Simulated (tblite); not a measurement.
**Geometry relaxation of C₂H₈B₂F₂Si (part 1 of 2)**

System: C₂H₈B₂F₂Si.
Method: GFN2-xTB geometry optimisation, gas phase (tblite 0.8.0).

It belongs to a series of runs on one base structure; here: H on Si replaced by BMe2.

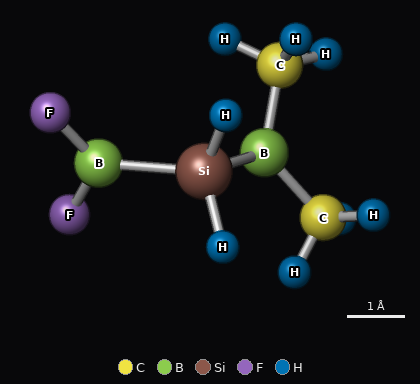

**Figure 1.** The starting structure (ball-and-stick view, seen at a tilt).

**Results in brief**

| quantity | value |
| --- | --- |
| outcome | converged |
| total energy | −600.7784 eV |
| hardware | 1 CPU thread, shared host |
| wall time | 1.2 s |
| peak memory | 0.18 GiB |

**Input file**
```
{"job": {"kind": "relax", "xc": "GFN2-xTB", "basis": "xTB"}, "charge": 0, "multiplicity": 1}
C     -0.899000     1.440000     0.699200
B     -0.517100    -0.050900     0.341200
C     -1.552700    -1.251100     0.355700
Si     0.861700    -0.164200    -1.047900
B      2.560100    -0.049400    -0.107200
F      3.505300     0.941500    -0.568900
F      2.898700    -1.058800     0.869300
H     -1.006500     2.008300    -0.257700
H     -0.031800     1.885200     1.204400
H     -1.855200     1.532600     1.258000
H     -0.971000    -2.169200     0.119600
H     -2.051400    -1.403600     1.327100
H     -2.291700    -1.147200    -0.457500
H      0.703700    -1.431000    -1.778200
H      0.642400     0.925800    -1.978800
```

The first line tells a small driver script what to run in tblite; the rest is the geometry in Å.

Command:
```bash
OMP_NUM_THREADS=1 python <driver script> task.json out
```

**The program's output**
```
step      E/eV     max force
  0    -599.65700    3.359
  1    -600.08504    2.302
  2    -600.32883    3.321
  3    -600.45662    1.036
  4    -600.53193    0.575
  5    -600.57405    0.813
  6    -600.59454    0.607
  7    -600.61691    0.380
  8    -600.63540    0.423
  9    -600.65230    0.426
 10    -600.66429    0.290
 11    -600.67608    0.293
 12    -600.68722    0.330
 13    -600.69841    0.359
 14    -600.71022    0.368
 15    -600.71999    0.259
 16    -600.72782    0.262
 17    -600.73607    0.281
 18    -600.74188    0.205
 19    -600.74538    0.161
 20    -600.74837    0.187
 21    -600.75151    0.219
 22    -600.75453    0.197
 23    -600.75624    0.105
 24    -600.75684    0.048
 25    -600.75714    0.038
 26    -600.75748    0.055
 27    -600.75778    0.049
 28    -600.75796    0.027
 29    -600.75807    0.029
 30    -600.75821    0.041
 31    -600.75842    0.062
 32    -600.75866    0.060
 33    -600.75885    0.033
 34    -600.75900    0.037
 35    -600.75919    0.043
 36    -600.75949    0.077
 37    -600.75991    0.091
 38    -600.76030    0.065
 39    -600.76059    0.038
 40    -600.76080    0.035
 41    -600.76102    0.054
 42    -600.76130    0.061
 43    -600.76159    0.047
 44    -600.76189    0.064
 45    -600.76225    0.071
 46    -600.76271    0.065
 47    -600.76322    0.064
 48    -600.76372    0.060
 49    -600.76423    0.051
 50    -600.76478    0.087
 51    -600.76540    0.103
 52    -600.76600    0.084
 53    -600.76645    0.054
 54    -600.76651    0.126
 55    -600.76712    0.061
 56    -600.76744    0.055
 57    -600.76796    0.062
 58    -600.76834    0.053
 59    -600.76890    0.044
 60    -600.76938    0.038
 61    -600.76965    0.052
 62    -600.76977    0.068
 63    -600.77002    0.038
 64    -600.77026    0.034
 65    -600.77050    0.054
 66    -600.77077    0.053
 67    -600.77102    0.038
 68    -600.77124    0.039
 69    -600.77144    0.037
 70    -600.77168    0.036
 71    -600.77202    0.062
 72    -600.77236    0.083
 73    -600.77269    0.068
 74    -600.77315    0.053
 75    -600.77356    0.045
 76    -600.77398    0.048
 77    -600.77452    0.045
 78    -600.77481    0.033
 79    -600.77489    0.061
 80    -600.77498    0.017
 81    -600.77502    0.018
 82    -600.77513    0.025
 83    -600.77530    0.034
 84    -600.77549    0.031
 85    -600.77561    0.023
 86    -600.77567    0.019
 87    -600.77573    0.016
 88    -600.77580    0.014
 89    -600.77589    0.020
 90    -600.77598    0.028
 91    -600.77607    0.034
 92    -600.77617    0.036
 93    -600.77631    0.033
 94    -600.77646    0.023
 95    -600.77656    0.022
 96    -600.77662    0.015
 97    -600.77665    0.015
 98    -600.77669    0.021
 99    -600.77676    0.028
100    -600.77688    0.030
101    -600.77705    0.035
102    -600.77719    0.027
103    -600.77728    0.020
104    -600.77735    0.021
105    -600.77744    0.027
106    -600.77760    0.044
107    -600.77780    0.053
108    -600.77795    0.034
109    -600.77803    0.019
110    -600.77806    0.018
111    -600.77811    0.017
112    -600.77818    0.024
113    -600.77825    0.025
114    -600.77830    0.016
115    -600.77834    0.013
116    -600.77836    0.009
```

**Trajectory as extended XYZ (Å, eV, eV/Å), 15 of the 117 frames kept, from step=0 to step=116**
```
15
Properties=species:S:1:pos:R:3:forces:R:3 step=0 energy=-599.65700
C    -0.8990    1.4400    0.6992   -0.3440  -0.1110  -0.0570
B    -0.5171   -0.0509    0.3412   -1.1860   0.3700  -1.2270
C    -1.5527   -1.2511    0.3557    0.7380  -0.5940   0.4360
Si    0.8617   -0.1642   -1.0479    0.0100  -0.3940   0.5350
B     2.5601   -0.0494   -0.1072    2.4110  -0.3660   0.0620
F     3.5053    0.9415   -0.5689   -1.5350  -2.3380   1.7880
F     2.8987   -1.0588    0.8693   -0.1310   2.6870  -2.0120
H    -1.0065    2.0083   -0.2577    0.0070  -0.3990   0.8010
H    -0.0318    1.8852    1.2044   -0.6160   0.2190   0.1610
H    -1.8552    1.5326    1.2580    0.8780   0.2820  -0.1310
H    -0.9710   -2.1692    0.1196   -0.6720   0.2800   0.2390
H    -2.0514   -1.4036    1.3271   -0.0830   0.0600  -0.5910
H    -2.2917   -1.1472   -0.4575    0.2910   0.0920   0.5960
H     0.7037   -1.4310   -1.7782    0.1340   0.0000  -0.1640
H     0.6424    0.9258   -1.9788    0.0970   0.2130  -0.4360
15
Properties=species:S:1:pos:R:3:forces:R:3 step=8 energy=-600.63540
C    -0.9328    1.4371    0.7074   -0.0530  -0.0240  -0.0010
B    -0.6195   -0.0220    0.2046    0.0070   0.0060   0.0700
C    -1.5369   -1.2801    0.3866   -0.0760   0.0810  -0.0090
Si    0.8483   -0.1853   -1.0806    0.3580  -0.0470   0.2200
B     2.6290   -0.1023   -0.2003   -0.1580   0.0150   0.0240
F     3.5364    0.8332   -0.3949    0.1370   0.2340  -0.1490
F     2.9904   -0.8892    0.8005   -0.0360  -0.2160   0.0670
H    -1.0357    2.0272   -0.2077   -0.1290   0.1390   0.1670
H    -0.0987    1.8957    1.2444   -0.0550  -0.1200  -0.0410
H    -1.8258    1.5782    1.3129   -0.0040  -0.0510  -0.0160
H    -1.0229   -2.2155    0.1603   -0.1290   0.0570   0.1180
H    -2.0832   -1.3916    1.3209    0.0380   0.0670   0.0050
H    -2.2871   -1.1459   -0.3991   -0.0680  -0.1260   0.0430
H     0.7356   -1.4413   -1.8337    0.0390  -0.0720  -0.2010
H     0.6985    0.9098   -2.0431    0.1300   0.0560  -0.2980
15
Properties=species:S:1:pos:R:3:forces:R:3 step=17 energy=-600.73607
C    -0.9792    1.4232    0.7062   -0.0140  -0.0290   0.0080
B    -0.6407   -0.0076    0.1189   -0.1590   0.0390   0.0550
C    -1.5740   -1.2502    0.3955   -0.0220   0.0350  -0.0100
Si    0.8960   -0.1817   -1.1090    0.0810   0.0190   0.1240
B     2.6622   -0.0803   -0.1909   -0.1580  -0.0530  -0.0530
F     3.5755    0.8540   -0.3843    0.0140   0.0710  -0.0280
F     3.0275   -0.9184    0.7667    0.0270  -0.0760   0.0580
H    -1.1404    2.1356   -0.1048    0.0420  -0.0380  -0.0270
H    -0.1264    1.8198    1.2630   -0.0660  -0.0290  -0.0020
H    -1.8546    1.4886    1.3527    0.0680  -0.1230   0.0110
H    -1.0887   -2.2150    0.2557    0.0350   0.0370   0.0330
H    -2.0839   -1.2667    1.3596    0.0840   0.1030  -0.0290
H    -2.3677   -1.2131   -0.3561    0.0130   0.0310   0.0000
H     0.8229   -1.4036   -1.9206    0.0420  -0.2360  -0.0110
H     0.8672    0.8233   -2.1744    0.0140   0.2490  -0.1290
15
Properties=species:S:1:pos:R:3:forces:R:3 step=25 energy=-600.75714
C    -0.9907    1.4075    0.7048    0.0190   0.0090   0.0030
B    -0.6515    0.0024    0.0755   -0.0110   0.0060   0.0230
C    -1.5806   -1.2275    0.3917    0.0170  -0.0050  -0.0050
Si    0.9001   -0.1736   -1.1375    0.0130  -0.0120   0.0270
B     2.6461   -0.0860   -0.1873   -0.0150  -0.0100  -0.0340
F     3.5535    0.8559   -0.3868   -0.0020   0.0240   0.0230
F     3.0332   -0.9366    0.7522   -0.0250  -0.0130  -0.0020
H    -1.1591    2.1433   -0.0821   -0.0310   0.0140   0.0150
H    -0.1431    1.7921    1.2731    0.0130   0.0020   0.0160
H    -1.8558    1.4202    1.3661    0.0020   0.0000  -0.0370
H    -1.0902   -2.1929    0.2899    0.0030  -0.0220   0.0020
H    -2.0621   -1.1907    1.3682    0.0130   0.0230  -0.0190
H    -2.3884   -1.2217   -0.3444    0.0120   0.0020   0.0090
H     0.8678   -1.4363   -1.9048    0.0010  -0.0290  -0.0160
H     0.9162    0.8519   -2.2005   -0.0100   0.0100  -0.0080
15
Properties=species:S:1:pos:R:3:forces:R:3 step=33 energy=-600.75885
C    -0.9894    1.4092    0.7031    0.0130  -0.0010   0.0080
B    -0.6436    0.0045    0.0734   -0.0050   0.0060  -0.0140
C    -1.5718   -1.2252    0.3917    0.0100   0.0050   0.0070
Si    0.9030   -0.1812   -1.1451   -0.0270  -0.0020  -0.0180
B     2.6430   -0.0887   -0.1963    0.0050   0.0020   0.0260
F     3.5433    0.8660   -0.3647   -0.0050   0.0090   0.0140
F     3.0169   -0.9459    0.7427    0.0100  -0.0200   0.0030
H    -1.1628    2.1544   -0.0739   -0.0070  -0.0170  -0.0070
H    -0.1464    1.7937    1.2784    0.0150  -0.0050   0.0130
H    -1.8570    1.4108    1.3608   -0.0030   0.0040  -0.0160
H    -1.0879   -2.1952    0.2970    0.0130   0.0110   0.0080
H    -2.0522   -1.1748    1.3677   -0.0090  -0.0120  -0.0030
H    -2.3792   -1.2209   -0.3446    0.0050   0.0070   0.0090
H     0.8696   -1.4484   -1.9095   -0.0080   0.0150   0.0000
H     0.9102    0.8497   -2.2026   -0.0060  -0.0020  -0.0300
15
Properties=species:S:1:pos:R:3:forces:R:3 step=41 energy=-600.76102
C    -0.9835    1.4113    0.7016   -0.0050   0.0010   0.0020
B    -0.6334    0.0117    0.0660    0.0070  -0.0070   0.0020
C    -1.5546   -1.2175    0.4000    0.0050  -0.0100  -0.0010
Si    0.9013   -0.1817   -1.1672   -0.0480  -0.0160  -0.0180
B     2.6272   -0.0908   -0.1913    0.0220  -0.0090  -0.0040
F     3.5137    0.8852   -0.3028   -0.0170   0.0200   0.0060
F     3.0000   -0.9771    0.7211   -0.0070  -0.0150  -0.0050
H    -1.1574    2.1613   -0.0697    0.0170   0.0100  -0.0120
H    -0.1482    1.7923    1.2906    0.0040   0.0000  -0.0050
H    -1.8583    1.3986    1.3489   -0.0040   0.0250   0.0140
H    -1.0668   -2.1860    0.3158    0.0030  -0.0060  -0.0030
H    -2.0425   -1.1623    1.3719    0.0040   0.0000  -0.0020
H    -2.3563   -1.2168   -0.3422   -0.0100  -0.0260  -0.0010
H     0.8605   -1.4542   -1.9248    0.0030   0.0280   0.0270
H     0.8937    0.8340   -2.2396    0.0250   0.0060   0.0000
15
Properties=species:S:1:pos:R:3:forces:R:3 step=50 energy=-600.76478
C    -0.9751    1.4220    0.6985    0.0060   0.0050  -0.0210
B    -0.6360    0.0242    0.0530    0.0310  -0.0260   0.0120
C    -1.5305   -1.2190    0.4091   -0.0110  -0.0090   0.0020
Si    0.8869   -0.1712   -1.1969   -0.0570  -0.0600  -0.0260
B     2.5920   -0.0975   -0.1918    0.0050   0.0180   0.0320
F     3.4291    0.9282   -0.1899    0.0020  -0.0210   0.0200
F     2.9711   -1.0401    0.6599    0.0320   0.0160  -0.0160
H    -1.1204    2.1775   -0.0724   -0.0160   0.0480  -0.0140
H    -0.1407    1.7865    1.2995    0.0150  -0.0230  -0.0030
H    -1.8567    1.4257    1.3374    0.0020  -0.0030  -0.0110
H    -1.0247   -2.1802    0.3446    0.0380   0.0180   0.0020
H    -2.0195   -1.1546    1.3795   -0.0090  -0.0030   0.0110
H    -2.3301   -1.2578   -0.3337   -0.0290   0.0010  -0.0100
H     0.8404   -1.4568   -1.9292   -0.0080   0.0140   0.0010
H     0.9098    0.8211   -2.2896   -0.0020   0.0250   0.0200
15
Properties=species:S:1:pos:R:3:forces:R:3 step=58 energy=-600.76834
C    -0.9661    1.4346    0.6808   -0.0070   0.0210   0.0140
B    -0.6430    0.0344    0.0352    0.0000   0.0000  -0.0260
C    -1.5127   -1.2177    0.4203   -0.0060  -0.0180   0.0050
Si    0.8671   -0.1742   -1.2238    0.0240  -0.0330  -0.0140
B     2.5536   -0.0994   -0.1825    0.0430  -0.0080   0.0150
F     3.3428    0.9592   -0.0727   -0.0460  -0.0270  -0.0040
F     2.9664   -1.0929    0.5922    0.0160   0.0080  -0.0020
H    -1.0887    2.2136   -0.0704    0.0040   0.0070  -0.0310
H    -0.1287    1.7643    1.2976    0.0310  -0.0110   0.0030
H    -1.8495    1.4461    1.3155   -0.0380  -0.0020   0.0080
H    -0.9725   -2.1610    0.3759    0.0180  -0.0130   0.0070
H    -2.0023   -1.1500    1.3897   -0.0050   0.0160   0.0250
H    -2.3117   -1.3025   -0.3191   -0.0110   0.0090  -0.0170
H     0.8180   -1.4655   -1.9461    0.0020   0.0380   0.0010
H     0.9230    0.8190   -2.3144   -0.0260   0.0120   0.0160
```

Hardware used: one thread of Arm Neoverse N1. The machine was shared with other jobs.
